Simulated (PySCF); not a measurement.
**C$_{6}$H$_{11}$FN$_{2}$Si: density, localisation and related maps**

```yaml
atoms:
  - { symbol: N, position_ang: [-1.9600, -0.9801, -2.8323] }
  - { symbol: C, position_ang: [-2.0220, -0.3660, -1.8706] }
  - { symbol: C, position_ang: [-2.1069, 0.3824, -0.6423] }
  - { symbol: C, position_ang: [-1.1083, -0.1487, 0.3837] }
  - { symbol: C, position_ang: [-1.0428, 0.5741, 1.7409] }
  - { symbol: C, position_ang: [0.4907, 0.5499, 1.6638] }
  - { symbol: C, position_ang: [0.3841, 0.1812, 0.1647] }
  - { symbol: N, position_ang: [1.2075, -0.8662, -0.3556] }
  - { symbol: Si, position_ang: [2.6876, -0.6351, -1.1872] }
  - { symbol: F, position_ang: [2.4505, 0.6807, -2.0785] }
  - { symbol: H, position_ang: [-3.1264, 0.2917, -0.2538] }
  - { symbol: H, position_ang: [-1.9080, 1.4362, -0.8568] }
  - { symbol: H, position_ang: [-1.2502, -1.2256, 0.5080] }
  - { symbol: H, position_ang: [-1.4937, 0.0541, 2.5833] }
  - { symbol: H, position_ang: [-1.4452, 1.5840, 1.6909] }
  - { symbol: H, position_ang: [0.9281, -0.2584, 2.2473] }
  - { symbol: H, position_ang: [1.0069, 1.4776, 1.8971] }
  - { symbol: H, position_ang: [0.5170, 1.0551, -0.4743] }
  - { symbol: H, position_ang: [1.0555, -1.7438, 0.1168] }
  - { symbol: H, position_ang: [2.8865, -1.7632, -2.0758] }
  - { symbol: H, position_ang: [3.8401, -0.2630, -0.3698] }
```

Geometry: GFN2-xTB.

All numbers below come from PBE0/pcSseg-1, SCF density, gas phase, non-relativistic in PySCF.

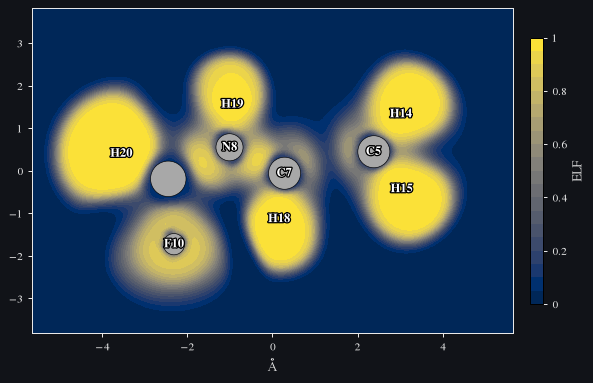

Figure 1. Electron localisation function on the plane of atoms C7, N8 and H19. Grey discs cover the atomic cores.

Question: Read the bonding off the picture.

Answer:
- Atoms in the plane: C, N, F and H.
- N–H (1.01 Å): the ELF climbs to about 1 towards the hydrogen, as it does in any bond to H (an ordinary covalent bond to hydrogen).
- C–H (1.09 Å): the ELF climbs to about 1 towards the hydrogen: a covalent bond by its length.
- The ELF also peaks beside F10, away from the bonds: lone-pair regions.

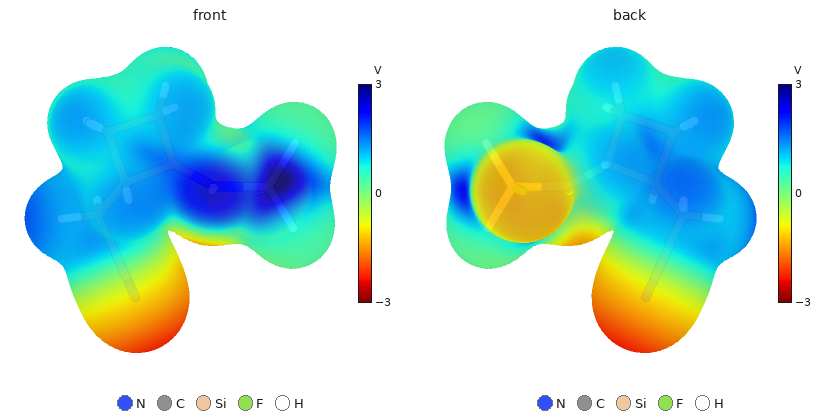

Figure 2. The molecular electrostatic potential painted on the density surface at 0.004 e/bohr³, seen from the front and from behind; the colour scale runs from red (negative) to blue (positive).

Question: Describe the electrostatic potential map.

Answer: The most negative region (about −2.2 V) lies over N1, the most positive (about +2.6 V) over Si9. N1 is a likely acceptor of a hydrogen bond.

Question: How polar is the molecule by this calculation?

Answer: Its dipole moment is 5.10 D.

The PBE0/pcSseg-1 NMR shielding run behind this (21 atoms in its input) needed 2 min (wall time) on one thread of Arm Neoverse N1, with a peak memory of 1.1 GiB. The host was shared with other jobs.
